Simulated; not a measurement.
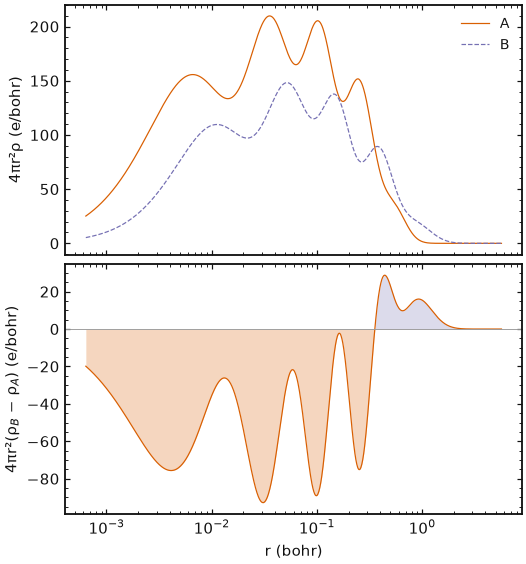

Two nuclei with the same 71 electrons, [Xe] 4f14 5d3 (high spin), were computed: Au⁸⁺; Lr³²⁺. Level of theory: scalar-relativistic Kohn-Sham, PBE, spin-polarised, spherical densities, point nucleus. Computed with the in-house radial solver.

The plot shows both radial densities and the radial density of run B less that of run A; on the logarithmic r axis, areas aren't charges.

Question: Which run is A and which is B? Where does the charge move?

Answer: A is Lr³²⁺; B is Au⁸⁺. B holds 16 electrons more than A where the difference is positive (most at r = 0.44 bohr) and 16 electrons fewer where it is negative (most at r = 0.031 bohr), with no net change. The larger nuclear charge draws every shell in.

Time and hardware: of two timed runs behind this, the shorter needed 0.3 s of wall time and the longer 0.31 s, on one thread of Arm Neoverse V2. The hosts were shared with other jobs, which can slow a run.
